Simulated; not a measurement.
# Molecular dynamics, with input and output: GeSiNH9 (part 1 of 3)

System: GeSiNH9.
Method: RKS PBE-D4/def2-SVP.

It belongs to a series of runs on one base structure; here: dynamics from the highest image of the converged band. Figures and captions count atoms from 1; the log counts them from 0 in places.

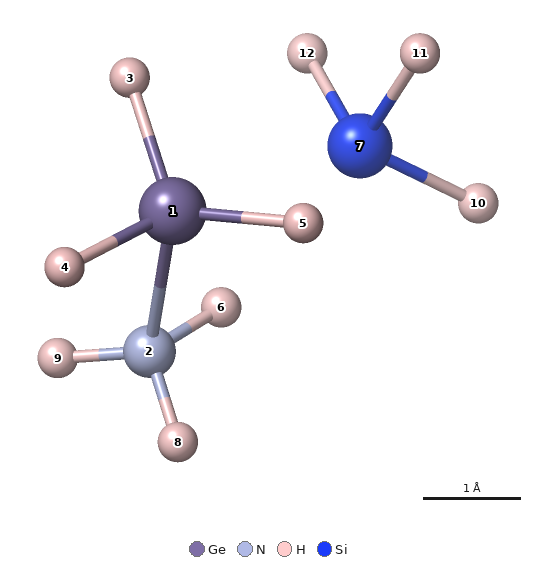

**Figure 1.** The starting structure (ball-and-stick view, seen at a tilt; atoms are numbered from 1 in the order of the input). Sticks mark near contacts. Bond lengths as drawn: Ge–H 1.54 to 1.57 Å, Ge–N 2.04 Å, H–N 1.04 to 1.10 Å and H–Si 1.52 to 1.53 Å.

### The input
```yaml
crystal:
  periodic: [false, false, false]
  atoms:
    - { symbol: Ge, position_ang: [-1.462132, 0.074146, 0.0499] }
    - { symbol: "N", position_ang: [-0.178462, -0.677599, 1.440554] }
    - { symbol: H, position_ang: [-1.437204, -0.717705, -1.267908] }
    - { symbol: H, position_ang: [-2.737946, -0.343538, 0.863456] }
    - { symbol: H, position_ang: [-1.391537, 1.607871, -0.009149] }
    - { symbol: H, position_ang: [0.706436, -0.436762, 0.826871] }
    - { symbol: Si, position_ang: [1.472549, 0.435051, -1.079985] }
    - { symbol: H, position_ang: [-0.18092, -0.157783, 2.335886] }
    - { symbol: H, position_ang: [-0.292221, -1.687352, 1.641636] }
    - { symbol: H, position_ang: [2.742725, 1.205654, -0.73753] }
    - { symbol: H, position_ang: [0.780628, 1.37248, -2.06742] }
    - { symbol: H, position_ang: [1.978083, -0.674363, -1.996312] }
basis:
  gaussian: { orbitals: def2-SVP }
hamiltonian:
  xc: pbe
  dispersion: d4
md:
  timestep: 0.5
  n_steps: 200
  ensemble: nve
  temperature: 300.0
  initial_velocities: maxwell_boltzmann
  seed: 4582
```

Launched with:
```bash
dft run input.yaml --threads 2 --pin off --max-ram 3072MiB --backend cpu --events-out ev --progress --plain --runs-dir out
```

### Log
```
Engine: dft, aarch64-unknown-linux-gnu
Functional definition: PBE
  parameter kappa = 0.804
  parameter beta = 0.06672455060314922
  exchange = pbe_x(kappa = kappa, mu = beta*pi^2/3)
  correlation = pbe_c(beta = beta)
1241 factors; their error is unknown
mean field evaluation 1: about -65998.4509 eV, gradient 5.4e1 eV
mean field evaluation 2: about -65986.6694 eV, gradient 8.9e1 eV
mean field evaluation 4: about -66004.4740 eV, gradient 4.8e0 eV
mean field evaluation 8: about -66004.4686 eV, gradient 2.0e-1 eV
mean field evaluation 16: about -66004.4687 eV, gradient 6.1e-5 eV
mean field -66004.46872450 eV, -2425.6194861896 hartree, gradient 6.1e-5 eV, S^2 0.000000; 0 other end points of the search recorded, 0 dependent functions left out
the calculation of the forces begins
reference -66004.46876647 eV, -2425.6194877318 hartree; 31, 31 occupied and 78, 78 virtual orbitals, 1241 factors
md step     0: t =     0.00 fs  T =   300.0 K  F+E_penalty+E_count = -66004.70551862 eV  E_kin = 0.387780 eV  conserved = -66004.31773862 eV  (25 SCF iters)
these checks for a lower state are left out or cut short: starts, cluster_reference, orbital_swaps, neighbouring_geometries, increment
1241 factors; their error is unknown
mean field -66004.46174142 eV, -2425.6192295661 hartree, gradient 1.0e-5 eV, S^2 0.000000; 0 other end points of the search recorded, 0 dependent functions left out
the calculation of the forces begins
reference -66004.46178341 eV, -2425.6192311091 hartree; 31, 31 occupied and 78, 78 virtual orbitals, 1241 factors
md step     1: t =     0.50 fs  T =   294.6 K  F+E_penalty+E_count = -66004.69843037 eV  E_kin = 0.380787 eV  conserved = -66004.31764361 eV  (29 SCF iters)
[... from here on the SCF iterations and repeated set-up lines of each step are left out, up to the last step ...]
md step     2: t =     1.00 fs  T =   280.1 K  F+E_penalty+E_count = -66004.67936145 eV  E_kin = 0.361997 eV  conserved = -66004.31736477 eV  (30 SCF iters)
md step     3: t =     1.50 fs  T =   259.7 K  F+E_penalty+E_count = -66004.65268126 eV  E_kin = 0.335691 eV  conserved = -66004.31699057 eV  (30 SCF iters)
md step     4: t =     2.00 fs  T =   237.9 K  F+E_penalty+E_count = -66004.62420387 eV  E_kin = 0.307543 eV  conserved = -66004.31666057 eV  (30 SCF iters)
md step     5: t =     2.50 fs  T =   218.6 K  F+E_penalty+E_count = -66004.59903862 eV  E_kin = 0.282543 eV  conserved = -66004.31649538 eV  (31 SCF iters)
md step     6: t =     3.00 fs  T =   203.7 K  F+E_penalty+E_count = -66004.57977165 eV  E_kin = 0.263249 eV  conserved = -66004.31652218 eV  (31 SCF iters)
md step     7: t =     3.50 fs  T =   192.9 K  F+E_penalty+E_count = -66004.56605956 eV  E_kin = 0.249397 eV  conserved = -66004.31666236 eV  (32 SCF iters)
md step     8: t =     4.00 fs  T =   184.9 K  F+E_penalty+E_count = -66004.55577078 eV  E_kin = 0.238971 eV  conserved = -66004.31679990 eV  (31 SCF iters)
md step     9: t =     4.50 fs  T =   177.8 K  F+E_penalty+E_count = -66004.54674080 eV  E_kin = 0.229887 eV  conserved = -66004.31685348 eV  (32 SCF iters)
md step    10: t =     5.00 fs  T =   171.2 K  F+E_penalty+E_count = -66004.53804215 eV  E_kin = 0.221234 eV  conserved = -66004.31680857 eV  (32 SCF iters)
md step    11: t =     5.50 fs  T =   165.2 K  F+E_penalty+E_count = -66004.53026558 eV  E_kin = 0.213563 eV  conserved = -66004.31670250 eV  (31 SCF iters)
md step    12: t =     6.00 fs  T =   161.2 K  F+E_penalty+E_count = -66004.52499654 eV  E_kin = 0.208407 eV  conserved = -66004.31658935 eV  (31 SCF iters)
md step    13: t =     6.50 fs  T =   160.5 K  F+E_penalty+E_count = -66004.52396345 eV  E_kin = 0.207443 eV  conserved = -66004.31652057 eV  (31 SCF iters)
md step    14: t =     7.00 fs  T =   163.8 K  F+E_penalty+E_count = -66004.52823158 eV  E_kin = 0.211702 eV  conserved = -66004.31652968 eV  (31 SCF iters)
md step    15: t =     7.50 fs  T =   171.0 K  F+E_penalty+E_count = -66004.53766606 eV  E_kin = 0.221038 eV  conserved = -66004.31662801 eV  (31 SCF iters)
md step    16: t =     8.00 fs  T =   181.0 K  F+E_penalty+E_count = -66004.55074333 eV  E_kin = 0.233938 eV  conserved = -66004.31680556 eV  (29 SCF iters)
md step    17: t =     8.50 fs  T =   191.6 K  F+E_penalty+E_count = -66004.56472273 eV  E_kin = 0.247694 eV  conserved = -66004.31702917 eV  (31 SCF iters)
md step    18: t =     9.00 fs  T =   200.3 K  F+E_penalty+E_count = -66004.57618018 eV  E_kin = 0.258932 eV  conserved = -66004.31724818 eV  (31 SCF iters)
md step    19: t =     9.50 fs  T =   204.6 K  F+E_penalty+E_count = -66004.58184921 eV  E_kin = 0.264454 eV  conserved = -66004.31739485 eV  (31 SCF iters)
md step    20: t =    10.00 fs  T =   202.9 K  F+E_penalty+E_count = -66004.57966850 eV  E_kin = 0.262263 eV  conserved = -66004.31740577 eV  (31 SCF iters)
md step    21: t =    10.50 fs  T =   195.3 K  F+E_penalty+E_count = -66004.56973771 eV  E_kin = 0.252487 eV  conserved = -66004.31725054 eV  (31 SCF iters)
md step    22: t =    11.00 fs  T =   183.9 K  F+E_penalty+E_count = -66004.55472603 eV  E_kin = 0.237763 eV  conserved = -66004.31696282 eV  (30 SCF iters)
md step    23: t =    11.50 fs  T =   172.2 K  F+E_penalty+E_count = -66004.53928132 eV  E_kin = 0.222635 eV  conserved = -66004.31664650 eV  (31 SCF iters)
md step    24: t =    12.00 fs  T =   164.0 K  F+E_penalty+E_count = -66004.52839914 eV  E_kin = 0.211965 eV  conserved = -66004.31643397 eV  (31 SCF iters)
md step    25: t =    12.50 fs  T =   161.7 K  F+E_penalty+E_count = -66004.52542295 eV  E_kin = 0.209015 eV  conserved = -66004.31640804 eV  (31 SCF iters)
md step    26: t =    13.00 fs  T =   165.8 K  F+E_penalty+E_count = -66004.53080137 eV  E_kin = 0.214249 eV  conserved = -66004.31655247 eV  (31 SCF iters)
md step    27: t =    13.50 fs  T =   174.5 K  F+E_penalty+E_count = -66004.54232072 eV  E_kin = 0.225548 eV  conserved = -66004.31677278 eV  (31 SCF iters)
md step    28: t =    14.00 fs  T =   185.3 K  F+E_penalty+E_count = -66004.55652357 eV  E_kin = 0.239559 eV  conserved = -66004.31696473 eV  (30 SCF iters)
md step    29: t =    14.50 fs  T =   195.9 K  F+E_penalty+E_count = -66004.57031485 eV  E_kin = 0.253247 eV  conserved = -66004.31706800 eV  (30 SCF iters)
md step    30: t =    15.00 fs  T =   204.9 K  F+E_penalty+E_count = -66004.58191078 eV  E_kin = 0.264829 eV  conserved = -66004.31708223 eV  (30 SCF iters)
md step    31: t =    15.50 fs  T =   211.9 K  F+E_penalty+E_count = -66004.59090697 eV  E_kin = 0.273866 eV  conserved = -66004.31704096 eV  (30 SCF iters)
md step    32: t =    16.00 fs  T =   217.2 K  F+E_penalty+E_count = -66004.59778921 eV  E_kin = 0.280804 eV  conserved = -66004.31698478 eV  (30 SCF iters)
md step    33: t =    16.50 fs  T =   221.5 K  F+E_penalty+E_count = -66004.60330662 eV  E_kin = 0.286363 eV  conserved = -66004.31694362 eV  (32 SCF iters)
md step    34: t =    17.00 fs  T =   225.2 K  F+E_penalty+E_count = -66004.60798619 eV  E_kin = 0.291053 eV  conserved = -66004.31693282 eV  (31 SCF iters)
md step    35: t =    17.50 fs  T =   228.2 K  F+E_penalty+E_count = -66004.61187334 eV  E_kin = 0.294918 eV  conserved = -66004.31695555 eV  (28 SCF iters)
md step    36: t =    18.00 fs  T =   230.1 K  F+E_penalty+E_count = -66004.61448343 eV  E_kin = 0.297477 eV  conserved = -66004.31700652 eV  (30 SCF iters)
md step    37: t =    18.50 fs  T =   230.4 K  F+E_penalty+E_count = -66004.61493104 eV  E_kin = 0.297867 eV  conserved = -66004.31706441 eV  (30 SCF iters)
md step    38: t =    19.00 fs  T =   228.3 K  F+E_penalty+E_count = -66004.61226221 eV  E_kin = 0.295163 eV  conserved = -66004.31709941 eV  (29 SCF iters)
md step    39: t =    19.50 fs  T =   223.5 K  F+E_penalty+E_count = -66004.60595508 eV  E_kin = 0.288882 eV  conserved = -66004.31707310 eV  (29 SCF iters)
md step    40: t =    20.00 fs  T =   216.3 K  F+E_penalty+E_count = -66004.59651111 eV  E_kin = 0.279555 eV  conserved = -66004.31695567 eV  (29 SCF iters)
md step    41: t =    20.50 fs  T =   208.2 K  F+E_penalty+E_count = -66004.58586772 eV  E_kin = 0.269114 eV  conserved = -66004.31675380 eV  (29 SCF iters)
md step    42: t =    21.00 fs  T =   201.7 K  F+E_penalty+E_count = -66004.57723982 eV  E_kin = 0.260711 eV  conserved = -66004.31652884 eV  (29 SCF iters)
md step    43: t =    21.50 fs  T =   199.4 K  F+E_penalty+E_count = -66004.57413023 eV  E_kin = 0.257745 eV  conserved = -66004.31638505 eV  (30 SCF iters)
md step    44: t =    22.00 fs  T =   202.9 K  F+E_penalty+E_count = -66004.57873170 eV  E_kin = 0.262316 eV  conserved = -66004.31641553 eV  (30 SCF iters)
md step    45: t =    22.50 fs  T =   211.9 K  F+E_penalty+E_count = -66004.59054634 eV  E_kin = 0.273911 eV  conserved = -66004.31663553 eV  (29 SCF iters)
md step    46: t =    23.00 fs  T =   223.7 K  F+E_penalty+E_count = -66004.60617588 eV  E_kin = 0.289212 eV  conserved = -66004.31696385 eV  (30 SCF iters)
md step    47: t =    23.50 fs  T =   234.6 K  F+E_penalty+E_count = -66004.62056421 eV  E_kin = 0.303297 eV  conserved = -66004.31726671 eV  (30 SCF iters)
md step    48: t =    24.00 fs  T =   241.1 K  F+E_penalty+E_count = -66004.62904013 eV  E_kin = 0.311610 eV  conserved = -66004.31742989 eV  (29 SCF iters)
md step    49: t =    24.50 fs  T =   241.1 K  F+E_penalty+E_count = -66004.62908678 eV  E_kin = 0.311679 eV  conserved = -66004.31740752 eV  (30 SCF iters)
md step    50: t =    25.00 fs  T =   235.1 K  F+E_penalty+E_count = -66004.62107712 eV  E_kin = 0.303847 eV  conserved = -66004.31722963 eV  (30 SCF iters)
md step    51: t =    25.50 fs  T =   225.0 K  F+E_penalty+E_count = -66004.60782170 eV  E_kin = 0.290839 eV  conserved = -66004.31698249 eV  (31 SCF iters)
md step    52: t =    26.00 fs  T =   213.9 K  F+E_penalty+E_count = -66004.59323669 eV  E_kin = 0.276467 eV  conserved = -66004.31677000 eV  (31 SCF iters)
md step    53: t =    26.50 fs  T =   204.3 K  F+E_penalty+E_count = -66004.58071748 eV  E_kin = 0.264042 eV  conserved = -66004.31667521 eV  (31 SCF iters)
md step    54: t =    27.00 fs  T =   197.4 K  F+E_penalty+E_count = -66004.57186464 eV  E_kin = 0.255144 eV  conserved = -66004.31672096 eV  (28 SCF iters)
md step    55: t =    27.50 fs  T =   192.8 K  F+E_penalty+E_count = -66004.56610263 eV  E_kin = 0.249236 eV  conserved = -66004.31686638 eV  (31 SCF iters)
md step    56: t =    28.00 fs  T =   189.0 K  F+E_penalty+E_count = -66004.56130265 eV  E_kin = 0.244276 eV  conserved = -66004.31702621 eV  (31 SCF iters)
md step    57: t =    28.50 fs  T =   184.1 K  F+E_penalty+E_count = -66004.55509217 eV  E_kin = 0.237982 eV  conserved = -66004.31711065 eV  (31 SCF iters)
md step    58: t =    29.00 fs  T =   177.3 K  F+E_penalty+E_count = -66004.54626335 eV  E_kin = 0.229205 eV  conserved = -66004.31705836 eV  (31 SCF iters)
md step    59: t =    29.50 fs  T =   169.3 K  F+E_penalty+E_count = -66004.53573866 eV  E_kin = 0.218880 eV  conserved = -66004.31685910 eV  (31 SCF iters)
md step    60: t =    30.00 fs  T =   162.6 K  F+E_penalty+E_count = -66004.52671985 eV  E_kin = 0.210154 eV  conserved = -66004.31656597 eV  (32 SCF iters)
md step    61: t =    30.50 fs  T =   160.6 K  F+E_penalty+E_count = -66004.52383482 eV  E_kin = 0.207544 eV  conserved = -66004.31629034 eV  (31 SCF iters)
md step    62: t =    31.00 fs  T =   166.5 K  F+E_penalty+E_count = -66004.53138436 eV  E_kin = 0.215218 eV  conserved = -66004.31616619 eV  (31 SCF iters)
md step    63: t =    31.50 fs  T =   181.8 K  F+E_penalty+E_count = -66004.55127011 eV  E_kin = 0.234987 eV  conserved = -66004.31628356 eV  (30 SCF iters)
md step    64: t =    32.00 fs  T =   205.0 K  F+E_penalty+E_count = -66004.58162300 eV  E_kin = 0.264994 eV  conserved = -66004.31662901 eV  (31 SCF iters)
md step    65: t =    32.50 fs  T =   232.0 K  F+E_penalty+E_count = -66004.61701217 eV  E_kin = 0.299929 eV  conserved = -66004.31708340 eV  (29 SCF iters)
md step    66: t =    33.00 fs  T =   257.4 K  F+E_penalty+E_count = -66004.65025371 eV  E_kin = 0.332768 eV  conserved = -66004.31748615 eV  (30 SCF iters)
md step    67: t =    33.50 fs  T =   276.3 K  F+E_penalty+E_count = -66004.67488787 eV  E_kin = 0.357177 eV  conserved = -66004.31771106 eV  (31 SCF iters)
md step    68: t =    34.00 fs  T =   285.8 K  F+E_penalty+E_count = -66004.68716990 eV  E_kin = 0.369461 eV  conserved = -66004.31770887 eV  (31 SCF iters)
md step    69: t =    34.50 fs  T =   285.8 K  F+E_penalty+E_count = -66004.68690569 eV  E_kin = 0.369402 eV  conserved = -66004.31750360 eV  (29 SCF iters)
md step    70: t =    35.00 fs  T =   278.5 K  F+E_penalty+E_count = -66004.67711171 eV  E_kin = 0.359936 eV  conserved = -66004.31717607 eV  (30 SCF iters)
md step    71: t =    35.50 fs  T =   267.6 K  F+E_penalty+E_count = -66004.66278610 eV  E_kin = 0.345954 eV  conserved = -66004.31683191 eV  (31 SCF iters)
md step    72: t =    36.00 fs  T =   257.3 K  F+E_penalty+E_count = -66004.64921844 eV  E_kin = 0.332638 eV  conserved = -66004.31658018 eV  (31 SCF iters)
md step    73: t =    36.50 fs  T =   250.5 K  F+E_penalty+E_count = -66004.64029269 eV  E_kin = 0.323799 eV  conserved = -66004.31649357 eV  (27 SCF iters)
md step    74: t =    37.00 fs  T =   248.2 K  F+E_penalty+E_count = -66004.63735686 eV  E_kin = 0.320777 eV  conserved = -66004.31658000 eV  (31 SCF iters)
md step    75: t =    37.50 fs  T =   249.4 K  F+E_penalty+E_count = -66004.63909577 eV  E_kin = 0.322316 eV  conserved = -66004.31677964 eV  (29 SCF iters)
md step    76: t =    38.00 fs  T =   251.8 K  F+E_penalty+E_count = -66004.64246007 eV  E_kin = 0.325469 eV  conserved = -66004.31699076 eV  (30 SCF iters)
md step    77: t =    38.50 fs  T =   253.1 K  F+E_penalty+E_count = -66004.64424869 eV  E_kin = 0.327139 eV  conserved = -66004.31711013 eV  (30 SCF iters)
md step    78: t =    39.00 fs  T =   251.9 K  F+E_penalty+E_count = -66004.64270131 eV  E_kin = 0.325627 eV  conserved = -66004.31707449 eV  (30 SCF iters)
md step    79: t =    39.50 fs  T =   248.8 K  F+E_penalty+E_count = -66004.63848254 eV  E_kin = 0.321599 eV  conserved = -66004.31688318 eV  (30 SCF iters)
md step    80: t =    40.00 fs  T =   246.1 K  F+E_penalty+E_count = -66004.63465946 eV  E_kin = 0.318051 eV  conserved = -66004.31660831 eV  (30 SCF iters)
md step    81: t =    40.50 fs  T =   246.9 K  F+E_penalty+E_count = -66004.63555336 eV  E_kin = 0.319179 eV  conserved = -66004.31637449 eV  (31 SCF iters)
md step    82: t =    41.00 fs  T =   254.1 K  F+E_penalty+E_count = -66004.64481004 eV  E_kin = 0.328507 eV  conserved = -66004.31630262 eV  (30 SCF iters)
md step    83: t =    41.50 fs  T =   268.5 K  F+E_penalty+E_count = -66004.66354353 eV  E_kin = 0.347098 eV  conserved = -66004.31644584 eV  (30 SCF iters)
md step    84: t =    42.00 fs  T =   288.4 K  F+E_penalty+E_count = -66004.68953258 eV  E_kin = 0.372775 eV  conserved = -66004.31675801 eV  (30 SCF iters)
md step    85: t =    42.50 fs  T =   310.1 K  F+E_penalty+E_count = -66004.71791852 eV  E_kin = 0.400794 eV  conserved = -66004.31712479 eV  (31 SCF iters)
md step    86: t =    43.00 fs  T =   329.2 K  F+E_penalty+E_count = -66004.74296545 eV  E_kin = 0.425540 eV  conserved = -66004.31742505 eV  (31 SCF iters)
md step    87: t =    43.50 fs  T =   342.2 K  F+E_penalty+E_count = -66004.75996382 eV  E_kin = 0.442388 eV  conserved = -66004.31757554 eV  (31 SCF iters, 3 dispersion substeps)
md step    88: t =    44.00 fs  T =   347.4 K  F+E_penalty+E_count = -66004.76655720 eV  E_kin = 0.449009 eV  conserved = -66004.31754786 eV  (31 SCF iters, 3 dispersion substeps)
md step    89: t =    44.50 fs  T =   344.9 K  F+E_penalty+E_count = -66004.76323404 eV  E_kin = 0.445875 eV  conserved = -66004.31735862 eV  (29 SCF iters, 3 dispersion substeps)
md step    90: t =    45.00 fs  T =   337.3 K  F+E_penalty+E_count = -66004.75304653 eV  E_kin = 0.435980 eV  conserved = -66004.31706645 eV  (29 SCF iters, 3 dispersion substeps)
md step    91: t =    45.50 fs  T =   327.9 K  F+E_penalty+E_count = -66004.74065045 eV  E_kin = 0.423887 eV  conserved = -66004.31676317 eV  (29 SCF iters, 3 dispersion substeps)
md step    92: t =    46.00 fs  T =   320.5 K  F+E_penalty+E_count = -66004.73083572 eV  E_kin = 0.414284 eV  conserved = -66004.31655201 eV  (29 SCF iters, 3 dispersion substeps)
```

Run time: the PBE-D4/def2-SVP dynamics run behind this (12 atoms in its input) took 6.5 min of wall time on 2 threads of Arm Neoverse V1, with a peak memory of 0.15 GiB. The host was shared, and the program was a development build.
